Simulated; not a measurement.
## 2H-NbOSe under Sc2CS2 MXene, AB: dipole of the cell against applied field, fitted and tested on a withheld row

System: 2H-NbOSe under Sc2CS2 MXene, AB, 1 Se, 1 Nb, 1 O, 2 S, 2 Sc and 1 C in the cell. Cell as run: a = 3.220, b = 3.220, c = 29.327 Å, angles 90.0, 90.0, 120.0°, 8 atoms. From the study “Stack of 2H-NbOSe under Sc2CS2 MXene, shifted by a third of the diagonal in a perpendicular field”.

Method: plane-wave DFT, PBEsol-D3(BJ), built-in PAW; response to a field along the normal, atoms held. The program's warnings: xc potential rough in thin density. There is no gap over 0.03 eV, with or without the field. For an open d or f shell that can be the fault of a semilocal functional without a Hubbard term. Spin-orbit coupling is left out.

Computed values, one withheld:

```tsv
applied field (V/Å)	dipole of the cell (e·Å)
-0.2	-0.2090
-0.1	?
0	-0.0756
0.1	-0.0089
0.2	0.0579
0.35	0.1580
```

Q: Choose a law, fit it, and give the withheld dipole of the cell (applied field = -0.1 V/Å).

**Law.** In a weak field the induced dipole is proportional to the field, so the points should lie on a straight line whose intercept is the permanent dipole. In symbols, p = c0 + c1 F, with dipole of the cell in e·Å.

**Fit.** Least squares on 5 rows: the means are 0.09 for F and -0.01552 for the value; the sums about the means are Sxx = 0.172 and Sxy = 0.114774. So c1 = Sxy/Sxx = 0.667291 and c0 = -0.01552 − c1 × 0.09 = -0.075576.

```tsv
applied field (V/Å)	computed	fit	computed − fit
-0.2	-0.2090	-0.20903	0.00003
0	-0.0756	-0.07558	-0.00002
0.1	-0.0089	-0.00885	-0.00005
0.2	0.0579	0.05788	0.00002
0.35	0.1580	0.15798	0.00002
```

The slope, 0.667 e Å²/V, is the response of the cell; times 14.40 eV Å it is a polarisability volume α of 9.61 Å³. Over the cell's area of 8.982 Å², 4πα/A = 13.4 Å, which in a slab model is d (1 − 1/ε).

**Prediction.** At applied field = -0.1 V/Å the law predicts -0.14231 e·Å. The computed value is -0.1423 e·Å, within one unit of its last digit of the prediction. The row lies between fitted rows, so this is an interpolation. The miss is of the size of the rounding of the printed values.

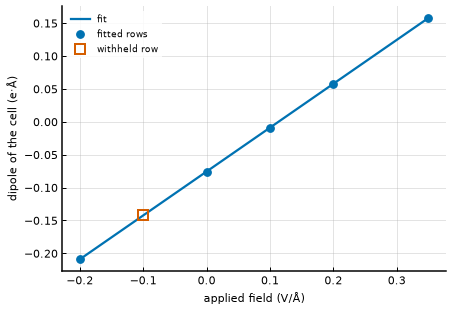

The rows, the fitted law and the withheld row.

Measured cost of this study's runs, whether or not they are used above (PBEsol-D3(BJ), spin-polarised, Sc2NbCSeS2O, 8 atoms, k-mesh 18×18×1, cutoff 420 eV), all on 4 threads of Intel Xeon 6975P-C (Granite Rapids), shared host:

| run | runs | wall time |
| --- | --- | --- |
| SCF, bands and DOS | 2 | 39 s each |
| SCF and bands | 4 | 27 to 28 s each |

[Logs are printed without paths, hosts, clocks, repeated set-up lines and the standing remarks that a program may print on its own settings, such as how far it seeks lower states.]

[Hosts, paths, dates, database ids (printed as entryN), source tags and the programs' standing remarks are cut or masked in the printed files.]

[Maps of the electrostatic potential energy from the program leave out the sawtooth potential of an applied field or a dipole correction, so their vacuum need not be flat; planar profiles and work functions include it.]
